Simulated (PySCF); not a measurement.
**C3H6BF3Si (SMILES FC/C=C(\[SiH3])B(F)F): density, localisation and related maps**

```xyz
14

F    -2.9531   -0.2107    1.1063
C    -1.9025    0.1977    0.3260
C    -0.6387   -0.4768    0.7336
C     0.5554   -0.2785    0.1572
Si    0.7769    0.9226   -1.2914
B     1.7760   -1.0568    0.6978
F     1.7071   -1.9137    1.7023
F     2.9931   -0.9282    0.1974
H    -1.8286    1.2870    0.4345
H    -2.1659   -0.0378   -0.7128
H    -0.7514   -1.1676    1.5619
H     0.3533    2.2512   -0.8340
H     2.1703    0.9455   -1.7191
H    -0.0926    0.4657   -2.3818
```

Geometry: GFN2-xTB.

Level of theory: PySCF, B3LYP/def2-SVPD, SCF density, gas phase.

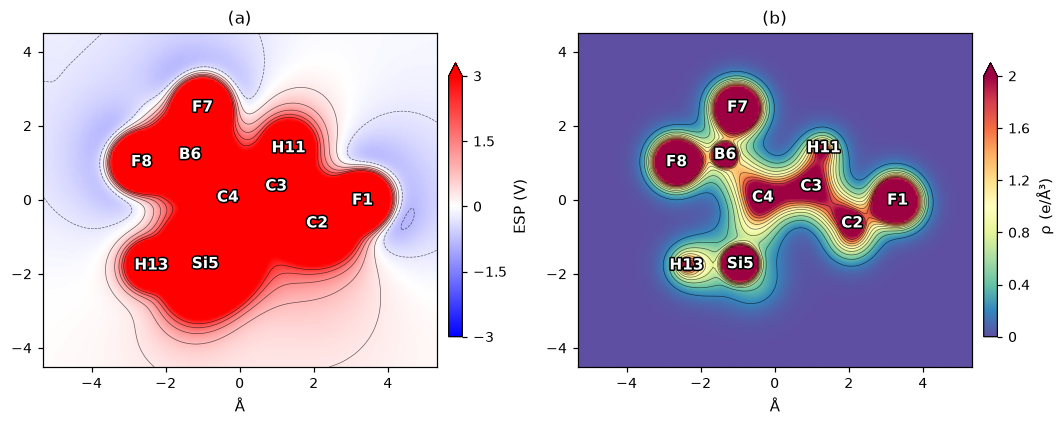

Figure 1. (a) molecular electrostatic potential; (b) electron density on the plane of atoms C4, Si5 and H13.

What do the fields say about this system?

- The plane passes through F, C, Si, B and H nuclei.
- B–F (1.32 Å): ρ is about 2.2 e/Å³ halfway.
- C–C (1.34 Å): ρ at the midpoint is about 2.3 e/Å³.
- C–F (1.37 Å): the density is about 2.1 e/Å³ at the midpoint, with its minimum of 1.6 e/Å³ about 0.5 Å from C.
- C–B (1.55 Å): ρ at the midpoint is about 1.5 e/Å³.
- C–Si (1.89 Å): ρ at the midpoint is about 0.92 e/Å³.
- In this plane, outside the dense part of the molecule, the potential is most negative (−0.9 V) near F1.

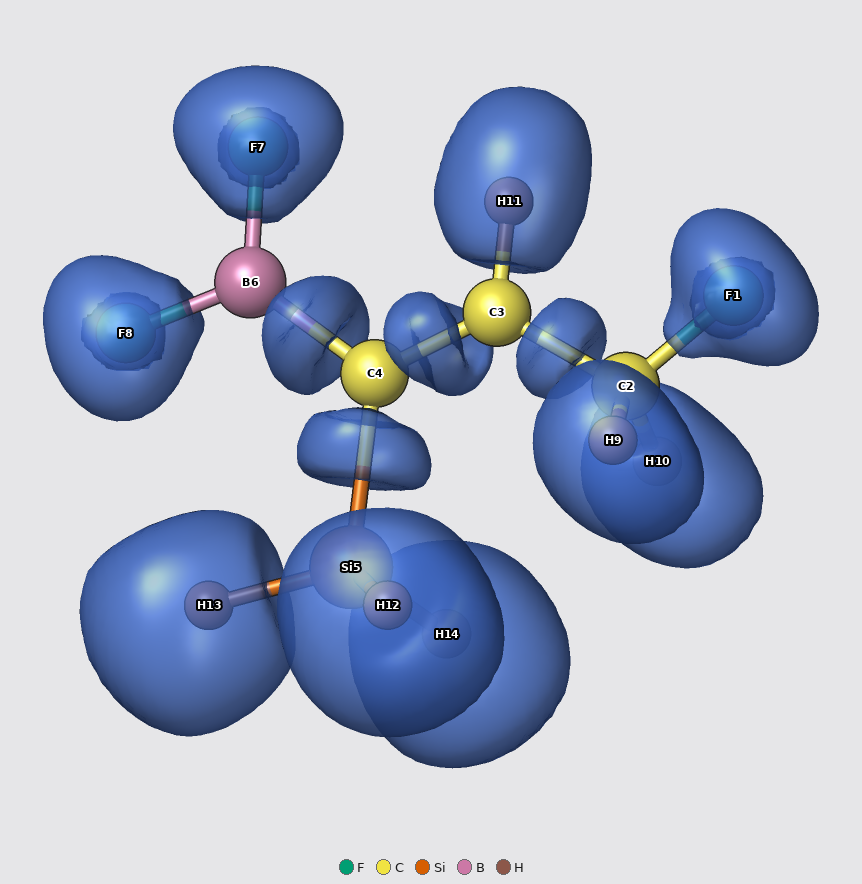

Figure 2. Isosurface of the ELF at 0.75 (blue), seen at a tilt. Core shells and regions of very low density are left out.

Identify the bonds, lone pairs and shells in this picture.

The surface consists of one region between bonded B–C atoms (shared pairs), two regions between bonded C–C atoms (shared pairs), one region between bonded C–Si atoms (shared pairs), six regions around hydrogen nuclei and three regions on F in which the atom's valence shell and bonds are merged. Along the contacts the grid gives the following. B–F (1.32 Å): the ELF peaks at about 0.85 between the atoms; a shared but strongly polarised pair. C–C (1.34 Å): the ELF peaks at about 0.95 between the atoms (a multiple bond).

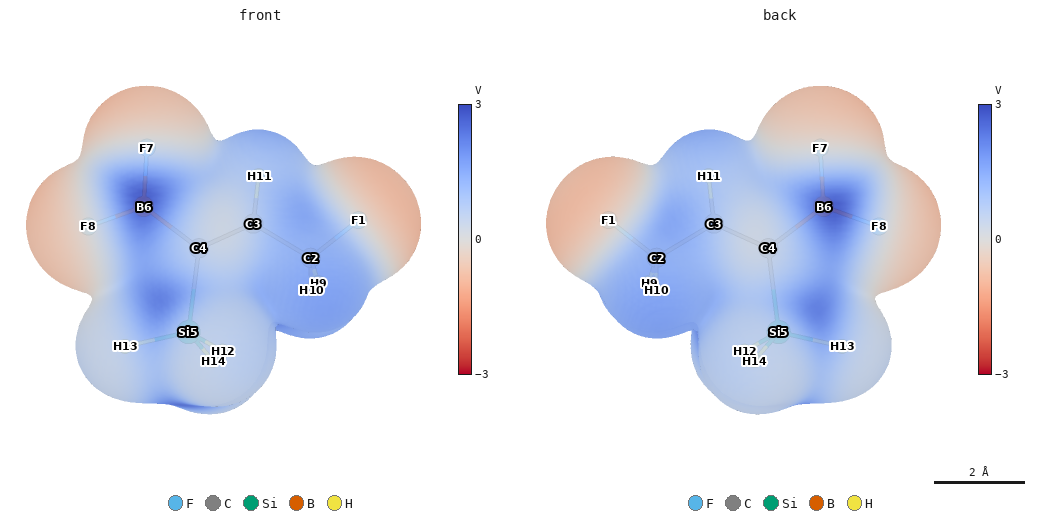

Figure 3. The electrostatic potential painted on the density surface at 0.004 e/bohr³, seen from the front and from behind; red is negative and blue positive.

Describe the electrostatic potential map.

The most negative region (about −0.8 V) lies over F1, F7 and F8, the most positive (about +2.6 V) over B6.

What dipole moment does the calculation give?

Its dipole moment is 1.94 D.

Cost: the TDDFT B3LYP/def2-SVPD run behind this (14 atoms in its input) took 73 s (wall time) on one thread of Intel Xeon at 2.7 GHz, with a peak memory of 0.86 GiB. The host was shared with other jobs.
